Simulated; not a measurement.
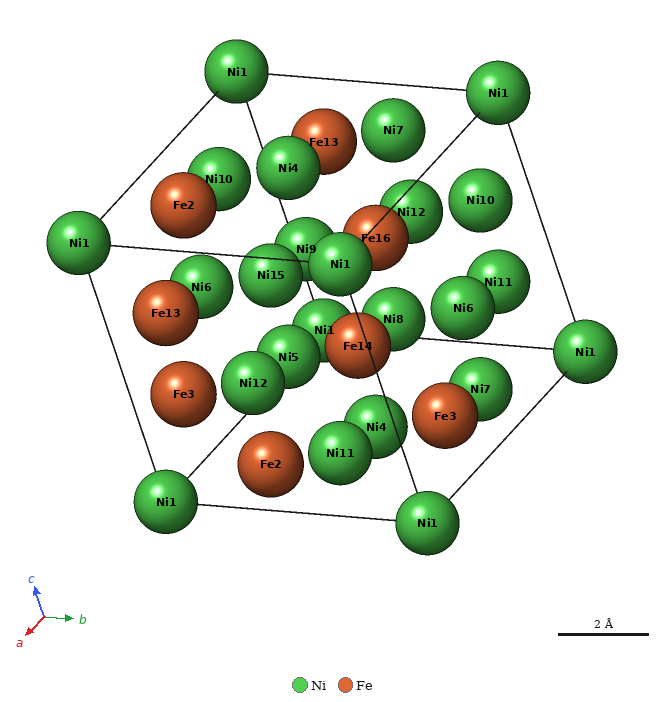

Figure 1. The input geometry (spheres-only view of the cell of the calculation, seen at an oblique angle; atoms are numbered from 1 in the order of the input).

Run report: Fe5Ni11, single-point calculation (part 1 of 2)

The run: single-point calculation of Fe5Ni11 (C2/m, 16 atoms in the cell). Method and program: DFT PBE, scalar-relativistic, plane waves, PAW, spin-polarised.

The structure was built on a prototype by a generator; it need not be a known phase. Figures and captions count atoms from 1; the log counts them from 0 in places.

Input
```yaml
crystal:
  lattice:
    - [-3.57092161, 3.57092161, -3.57092161]
    - [-3.57092161, -3.57092161, 3.57092161]
    - [3.57092161, 3.57092161, 3.57092161]
  atoms:
    - { symbol: Ni, position: [0.0, 0.0, 0.0], spin: 2.0 }
    - { symbol: Fe, position: [0.75, 0.25, 0.0], spin: 4.0 }
    - { symbol: Fe, position: [0.75, 0.0, 0.25], spin: 4.0 }
    - { symbol: Ni, position: [0.5, 0.5, 0.0], spin: 2.0 }
    - { symbol: Ni, position: [0.5, 0.25, 0.25], spin: 2.0 }
    - { symbol: Ni, position: [0.5, 0.0, 0.5], spin: 2.0 }
    - { symbol: Ni, position: [0.25, 0.75, 0.0], spin: 2.0 }
    - { symbol: Ni, position: [0.25, 0.5, 0.25], spin: 2.0 }
    - { symbol: Ni, position: [0.25, 0.25, 0.5], spin: 2.0 }
    - { symbol: Ni, position: [0.25, 0.0, 0.75], spin: 2.0 }
    - { symbol: Ni, position: [0.0, 0.75, 0.25], spin: 2.0 }
    - { symbol: Ni, position: [0.0, 0.5, 0.5], spin: 2.0 }
    - { symbol: Fe, position: [0.0, 0.25, 0.75], spin: 4.0 }
    - { symbol: Fe, position: [0.75, 0.75, 0.5], spin: 4.0 }
    - { symbol: Ni, position: [0.75, 0.5, 0.75], spin: 2.0 }
    - { symbol: Fe, position: [0.5, 0.75, 0.75], spin: 4.0 }
basis:
  ecutwfc: 420
kpoints:
  mp_grid: { grid: [4, 4, 4] }
hamiltonian:
  xc: pbe
scf:
  occupations: { method: gaussian, width: 0.1 }
  lower_state_search: "off"
output:
  forces: true
  stress: true
  eigenvalues: true
  populations: true
magnetization:
  spin_polarized: true
```

Run on 4 threads of AMD EPYC (Zen 5), 32 GiB of memory available, shared host.

Run as:
```bash
dft run input.yaml --threads 4 --pin off --max-ram 10240MiB --backend cpu --events-out ev --progress --plain --runs-dir out
```

Log
```
Engine: dft, x86_64-unknown-linux-gnu
Pseudopotentials: kind: paw
Pseudopotential: Ni, paw, valence charge 18, recommended cutoff 420 eV (normal), Ni.paw
Pseudopotential: Fe, paw, valence charge 16, recommended cutoff 420 eV (normal), Fe.paw
Functional definition: PBE
  parameter kappa = 0.804
  parameter beta = 0.06672455060314922
  exchange = pbe_x(kappa = kappa, mu = beta*pi^2/3)
  correlation = pbe_c(beta = beta)
Crystal: 16 atoms, lattice volume = 182.138 Å³
Basis set: ecut = 420 eV, 3559 PW (Γ), exchange–correlation on 90×90×90 points (8 copies of the dense FFT grid, shifted against one another)
Bands: 192, of which v1, the nominal top of the filled ones, is band 139 counted from 1 (138 counted from 0)
Symmetry: 4 space group operations
Space group: C2/m (ITA 12), of the structure as read, at distance tolerance 5.7e-5 Å
Magnetic group: BNS 12.58 (UNI 65), of the structure as read, at distance tolerance 5.7e-5 Å
k-points: 24 of 64
Non-local potential: Ni, projectors of the file, l = 0: 3, l = 1: 2, l = 2: 3, l = 3: 1
Non-local potential: Fe, projectors of the file, l = 0: 3, l = 1: 2, l = 2: 3, l = 3: 1
PAW form: soft (Blöchl's): semilocal exchange-correlation on the pseudo side does not see the compensation charge
PAW one-centre angular grid: Ni, 590 points (default); XC on 64 Gauss nodes
PAW one-centre angular grid: Fe, 590 points (default); XC on 64 Gauss nodes
Initial density: superposition of atomic densities (chi_scale 0.1, normalization cell)
Starting moments: Σ|m| = 42 μB on 16 of 16 sites
Initial wavefunctions: pseudopotential atomic-orbital guess
Functional: x = pbe(κ = 0.804, μ = 0.2195149727645171), c = pbe(β = 0.06672455060314922)
SCF iter   1: F=—  HF=-86636.749804 eV  |F-HF|=—  |Δ(HF+E_count)|=         —  Δρ=1.59e-1 (↑1.14e-1 ↓1.59e-1)  dr2=2.17e1  dr2_m=2.71e1  M=24.069 μB ∫|m|=25.781 μB  β_m=0.30  ethr=3.10e-3  ⟨swp⟩=5.3  Hψ=29162  notcnv=0  defer=76
preconditioner: auto → Kerker (q_TF=auto, 2.928 Å⁻¹)  [metal: Δε(μ)=0.009 eV  Ē_g=10.775 eV  σ=0.100 eV  W_gap=0.05  n_scr=78 (ndim 8)  ℏωp=33.7 eV  f_vac=0.000  D(μ)=14.18/eV (n_scr^D=176)]
spin=Collinear: Kerker preconditioning applied to the charge; magnetization (m = ρ↑ − ρ↓) channel mixes plain (no charge-response kernel on spin).
SCF iter   2: F=—  HF=-86637.425048 eV  |F-HF|=—  |Δ(HF+E_count)|=   6.75e-1  Δρ=1.15e-1 (↑1.15e-1 ↓1.13e-1)  dr2=2.09e1  dr2_m=1.67e1  M=24.372 μB ∫|m|=26.461 μB  β_m=0.30  ethr=3.10e-3  ⟨swp⟩=3.1  Hψ=15458  notcnv=0  defer=1464
SCF iter   3: F=—  HF=-86636.532243 eV  |F-HF|=—  |Δ(HF+E_count)|=   8.93e-1  Δρ=1.22e-1 (↑1.07e-1 ↓1.22e-1)  dr2=4.32e0  dr2_m=2.09e1  M=23.944 μB ∫|m|=26.341 μB  β_m=0.30  ethr=3.10e-3  ⟨swp⟩=2.6  Hψ=10815  notcnv=0  defer=1466
Mixer restart at iter 3: flushing history
spin-set hold released at iteration 3 (the charge has settled, or the pull on large starting moments outlasts its swing): the magnetisation degrees of freedom join the quasi-Newton model from the next iteration; the mixer history was flushed
SCF iter   4: F=—  HF=-86638.134583 eV  |F-HF|=—  |Δ(HF+E_count)|=    1.60e0  Δρ=8.43e-2 (↑8.43e-2 ↓8.43e-2)  dr2=4.66e0  dr2_m=1.08e1  M=23.129 μB ∫|m|=25.660 μB  β_m=0.51  ethr=1.55e-3  ⟨swp⟩=2.1  Hψ=11610  notcnv=0  defer=1465
SCF iter   5: F=—  HF=-86641.600491 eV  |F-HF|=—  |Δ(HF+E_count)|=    3.47e0  Δρ=1.42e-1 (↑5.41e-2 ↓1.42e-1)  dr2=4.32e1  dr2_m=8.95e0  M=22.397 μB ∫|m|=24.519 μB  β_m=0.25  ethr=1.55e-3  ⟨swp⟩=3.5  Hψ=14804  notcnv=0  defer=1461  recentre
SCF iter   6: F=—  HF=-86639.405807 eV  |F-HF|=—  |Δ(HF+E_count)|=    2.19e0  Δρ=4.42e-2 (↑4.40e-2 ↓4.42e-2)  dr2=9.96e-1  dr2_m=2.97e0  M=22.582 μB ∫|m|=24.810 μB  β_m=0.36  ethr=1.55e-3  ⟨swp⟩=2.9  Hψ=14774  notcnv=0  defer=1461
SCF iter   7: F=—  HF=-86639.939654 eV  |F-HF|=—  |Δ(HF+E_count)|=   5.34e-1  Δρ=1.60e-2 (↑8.65e-3 ↓1.60e-2)  dr2=5.52e-1  dr2_m=1.28e-1  M=20.565 μB ∫|m|=22.762 μB  β_m=0.32  ethr=3.58e-4  ⟨swp⟩=2.1  Hψ=11809  notcnv=0  defer=1469
SCF iter   8: F=—  HF=-86639.922849 eV  |F-HF|=—  |Δ(HF+E_count)|=   1.68e-2  Δρ=6.34e-3 (↑5.26e-3 ↓6.34e-3)  dr2=5.16e-2  dr2_m=4.58e-2  M=20.449 μB ∫|m|=22.586 μB  β_m=0.50  ethr=1.98e-4  ⟨swp⟩=2.0  Hψ=8760  notcnv=0  defer=1469
SCF iter   9: F=—  HF=-86639.936907 eV  |F-HF|=—  |Δ(HF+E_count)|=   1.41e-2  Δρ=8.98e-3 (↑4.21e-3 ↓8.98e-3)  dr2=2.30e-1  dr2_m=2.65e-2  M=20.251 μB ∫|m|=22.299 μB  β_m=0.50  ethr=1.86e-5  ⟨swp⟩=2.0  Hψ=11913  notcnv=0  defer=1469
SCF iter  10: F=—  HF=-86639.931753 eV  |F-HF|=—  |Δ(HF+E_count)|=   5.15e-3  Δρ=5.52e-3 (↑2.34e-3 ↓5.52e-3)  dr2=6.17e-2  dr2_m=1.32e-2  M=20.009 μB ∫|m|=21.949 μB  β_m=0.50  ethr=1.86e-5  ⟨swp⟩=2.0  Hψ=11726  notcnv=0  defer=1469
SCF iter  11: F=—  HF=-86639.935439 eV  |F-HF|=—  |Δ(HF+E_count)|=   3.69e-3  Δρ=5.55e-3 (↑2.33e-3 ↓5.55e-3)  dr2=7.84e-2  dr2_m=9.86e-3  M=20.041 μB ∫|m|=21.937 μB  β_m=0.41  ethr=1.86e-5  ⟨swp⟩=1.5  Hψ=10377  notcnv=0  defer=1469
SCF iter  12: F=—  HF=-86639.933733 eV  |F-HF|=—  |Δ(HF+E_count)|=   1.71e-3  Δρ=3.38e-3 (↑1.07e-3 ↓3.38e-3)  dr2=1.89e-2  dr2_m=6.09e-3  M=20.065 μB ∫|m|=21.943 μB  β_m=0.70  ethr=1.86e-5  ⟨swp⟩=1.1  Hψ=8244  notcnv=0  defer=1460
SCF iter  13: F=—  HF=-86639.936977 eV  |F-HF|=—  |Δ(HF+E_count)|=   3.24e-3  Δρ=4.62e-3 (↑1.33e-3 ↓4.62e-3)  dr2=5.82e-2  dr2_m=6.01e-3  M=20.092 μB ∫|m|=21.953 μB  β_m=0.61  ethr=6.81e-6  ⟨swp⟩=1.9  Hψ=8841  notcnv=0  defer=1460  recentre
SCF iter  14: F=—  HF=-86639.940177 eV  |F-HF|=—  |Δ(HF+E_count)|=   3.20e-3  Δρ=6.11e-3 (↑2.67e-3 ↓6.11e-3)  dr2=1.37e-1  dr2_m=5.40e-3  M=20.131 μB ∫|m|=22.015 μB  β_m=0.40  ethr=6.81e-6  ⟨swp⟩=2.0  Hψ=12257  notcnv=0  defer=1460
SCF iter  15: F=—  HF=-86639.934581 eV  |F-HF|=—  |Δ(HF+E_count)|=   5.60e-3  Δρ=1.26e-3 (↑2.71e-4 ↓1.26e-3)  dr2=4.23e-3  dr2_m=5.54e-4  M=20.145 μB ∫|m|=21.998 μB  β_m=0.43  ethr=6.81e-6  ⟨swp⟩=1.9  Hψ=10474  notcnv=0  defer=1460
SCF iter  16: F=—  HF=-86639.934458 eV  |F-HF|=—  |Δ(HF+E_count)|=   1.23e-4  Δρ=7.20e-4 (↑1.57e-4 ↓7.20e-4)  dr2=1.57e-3  dr2_m=1.65e-4  M=20.137 μB ∫|m|=21.993 μB  β_m=0.40  ethr=1.52e-6  ⟨swp⟩=1.0  Hψ=7756  notcnv=0  defer=1460
SCF iter  17: F=—  HF=-86639.934469 eV  |F-HF|=—  |Δ(HF+E_count)|=   1.05e-5  Δρ=7.29e-4 (↑3.00e-4 ↓7.29e-4)  dr2=1.55e-3  dr2_m=9.58e-5  M=20.140 μB ∫|m|=22.000 μB  β_m=0.28  ethr=5.66e-7  ⟨swp⟩=1.3  Hψ=7866  notcnv=0  defer=1460
SCF iter  18: F=—  HF=-86639.934422 eV  |F-HF|=—  |Δ(HF+E_count)|=   4.73e-5  Δρ=1.76e-4 (↑9.72e-5 ↓1.76e-4)  dr2=7.85e-5  dr2_m=1.15e-5  M=20.133 μB ∫|m|=21.995 μB  β_m=0.31  ethr=5.57e-7  ⟨swp⟩=1.0  Hψ=7767  notcnv=0  defer=1460
SCF iter  19: F=—  HF=-86639.934571 eV  |F-HF|=—  |Δ(HF+E_count)|=   1.50e-4  Δρ=1.22e-4 (↑8.59e-5 ↓1.22e-4)  dr2=4.52e-5  dr2_m=4.33e-6  M=20.132 μB ∫|m|=21.994 μB  β_m=0.48  ethr=2.83e-8  ⟨swp⟩=1.1  Hψ=7884  notcnv=0  defer=1460
SCF iter  20: F=—  HF=-86639.934574 eV  |F-HF|=—  |Δ(HF+E_count)|=   3.04e-6  Δρ=5.07e-5 (↑3.41e-5 ↓5.07e-5)  dr2=7.96e-6  dr2_m=7.45e-7  M=20.133 μB ∫|m|=21.994 μB  β_m=0.43  ethr=1.62e-8  ⟨swp⟩=1.1  Hψ=7759  notcnv=0  defer=1460
SCF iter  21: F=—  HF=-86639.934575 eV  |F-HF|=—  |Δ(HF+E_count)|=   8.18e-7  Δρ=1.09e-4 (↑4.04e-5 ↓1.09e-4)  dr2=3.25e-5  dr2_m=2.08e-6  M=20.134 μB ∫|m|=21.994 μB  β_m=0.43  ethr=2.86e-9  ⟨swp⟩=2.0  Hψ=11198  notcnv=0  defer=1460
SCF iter  22: F=—  HF=-86639.934574 eV  |F-HF|=—  |Δ(HF+E_count)|=   1.33e-6  Δρ=3.22e-5 (↑1.12e-5 ↓3.22e-5)  dr2=3.76e-6  dr2_m=2.60e-7  M=20.133 μB ∫|m|=21.994 μB  β_m=0.39  ethr=2.86e-9  ⟨swp⟩=2.0  Hψ=9700  notcnv=0  defer=1460
SCF iter  23: F=—  HF=-86639.934574 eV  |F-HF|=—  |Δ(HF+E_count)|=   4.51e-8  Δρ=1.23e-5 (↑6.80e-6 ↓1.23e-5)  dr2=2.45e-7  dr2_m=8.85e-8  M=20.133 μB ∫|m|=21.995 μB  β_m=0.51  ethr=1.35e-9  ⟨swp⟩=1.0  Hψ=7756  notcnv=0  defer=1460
SCF iter  24: F=—  HF=-86639.934574 eV  |F-HF|=—  |Δ(HF+E_count)|=   7.74e-8  Δρ=1.65e-5 (↑8.91e-6 ↓1.65e-5)  dr2=1.26e-6  dr2_m=2.94e-8  M=20.134 μB ∫|m|=21.995 μB  β_m=0.51  ethr=8.81e-11  ⟨swp⟩=2.1  Hψ=13860  notcnv=0  defer=1460
SCF iter  25: F=—  HF=-86639.934574 eV  |F-HF|=—  |Δ(HF+E_count)|=   1.62e-8  Δρ=1.58e-5 (↑5.56e-6 ↓1.58e-5)  dr2=7.82e-7  dr2_m=5.33e-8  M=20.134 μB ∫|m|=21.995 μB  β_m=0.35  ethr=8.81e-11  ⟨swp⟩=2.0  Hψ=11525  notcnv=0  defer=1460
SCF iter  26: F=-86639.934574 eV  HF=-86639.934574 eV  |F-HF|=5.57e-8  |Δ(HF+E_count)|=   3.29e-8  Δρ=5.32e-6 (↑1.99e-6 ↓5.32e-6)  dr2=6.13e-8  dr2_m=1.11e-8  M=20.134 μB ∫|m|=21.995 μB  ethr=3.60e-11  ⟨swp⟩=8.7  Hψ=45057  notcnv=0
SCF 1 converged in 26 iterations: F = -86639.934574 eV  dr2 = 6.13e-8
  greatest PAW one-centre occupation: 1.002 electrons in one spin orbital (limit 2), on the Fe atom at site 15 (counted from 0), in its partial waves of l = 1
```

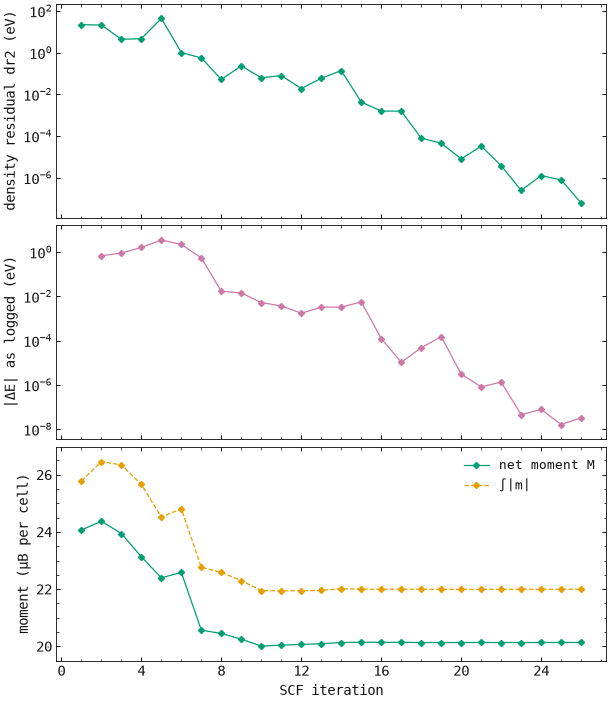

Figure 2. Convergence of the self-consistent field: density residual dr2, size of the energy change and magnetic moment against the SCF iteration. The residual falls unevenly and jumps up by a factor of two or more 6 times on the way down. The net moment goes from 24.1 to 20.1 μB per cell.

```
SCF converged after 26 iterations
Magnetization: 20.1336 μB (149.0668 up, 128.9332 down)
Absolute magnetization: 22.0031 μB (∫|ρ↑−ρ↓|, with the PAW one-centre terms)
Spin contamination: 0.4929 ħ² per cell (⟨S²⟩ above its minimum at these occupations)
Per-site moments (μB) at R_I (Å): [(0.6923201080688282, 1.041571940275591), (2.7469252896021823, 1.0415719402755907), (2.6117396757870193, 1.0415719402755907), (0.5879018366858082, 1.041571940275591), (0.6399894228423981, 1.041571940275591), (0.6923201080688283, 1.041571940275591), (0.639989422842397, 1.0415719402755907), (0.669229609701122, 1.041571940275591), (0.6399894228423977, 1.041571940275591), (0.6517404502983404, 1.0415719402755907), (0.6399894228423975, 1.0415719402755907), (0.5879018366858081, 1.041571940275591), (2.7469252896021827, 1.0415719402755907), (2.7469252896021814, 1.041571940275591), (0.6692296097011219, 1.0415719402755907), (2.7469252896021823, 1.0415719402755907)]
Free energy (F): -86639.934574 eV
Harris-Foulkes:  -86639.934574 eV  (|F-HF|=5.57e-8)
Internal energy: -86639.837183 eV  (E = F + TS)
E sigma→0 (E₀):  -86639.885878 eV
Entropy (-TS):   -0.097391 eV (-6.087 meV/atom)
Fermi energy:    17.735328 eV
--- Per-component energies (eV) ---
  E_band       = -4356.576633
  E_kinetic    = 4841.252635
  E_local      = -49136.220122  (includes V_loc(G=0)·N_el)
  E_nonlocal   = 8092.897344
  E_hartree    = 20539.906503
  E_xc         = -1517.238651
  E_vxc        = -1955.041325  (∫ρ·V_xc dr)
  E_paw        = -24763.472900  (= ΣΔE_a)
  E_vpaw       = -7279.285012  (= ΣTr[D̂ρ^β])
  E_aug_tail   = 0.008565  (compensation charges beyond the density's cutoff)
  E_ewald      = -44696.970559
  E_smearing   = -0.097391  (= −TS)
  E_closure    = -0.000000  (closes the sum)
  Σ components = -86639.934574   (vs F -86639.934574, Δ=0.00e0)
--- Forces (eV/Å), atoms counted from 1 ---
  atom   1  Ni    -0.04365638     0.09011199    -0.04365638
  atom   2  Fe    -0.05680065    -0.13983157     0.60951314
  atom   3  Fe    -0.00000000     0.00000000    -0.00000000
  atom   4  Ni     0.02994881     0.00000000    -0.02994881
  atom   5  Ni    -0.13711113    -0.02904064    -0.04290521
  atom   6  Ni     0.04365638    -0.09011199     0.04365638
  atom   7  Ni    -0.04290521    -0.02904064    -0.13711113
  atom   8  Ni    -0.00000000     0.00000000     0.00000000
  atom   9  Ni     0.04290521     0.02904064     0.13711113
  atom  10  Ni     0.00000000     0.00000000     0.00000000
  atom  11  Ni     0.13711113     0.02904064     0.04290521
  atom  12  Ni    -0.02994881     0.00000000     0.02994881
  atom  13  Fe    -0.60951314     0.13983157     0.05680065
  atom  14  Fe     0.05680065     0.13983157    -0.60951314
  atom  15  Ni    -0.00000000     0.00000000     0.00000000
  atom  16  Fe     0.60951314    -0.13983157    -0.05680065
  max |Σ_I F_I| component: 1.39e-16 eV/Å
--- Stress (GPa, compression-positive) ---
       -3.496732      -0.632919      -0.243742
       -0.632921      -3.545646      -0.632921
       -0.243742      -0.632919      -3.496732
  P = ⅓ Tr σ = -3.5130 GPa (-35.130 kbar)
--- Band table (eV; the first three rows and the last of 48) ---
```

Time and hardware: the PBE single point behind this (16 atoms in its input) took 22 s (wall time) on 4 threads of AMD EPYC 9R45 (Zen 5). The machine was shared, so the time is rough. The program was a development build.
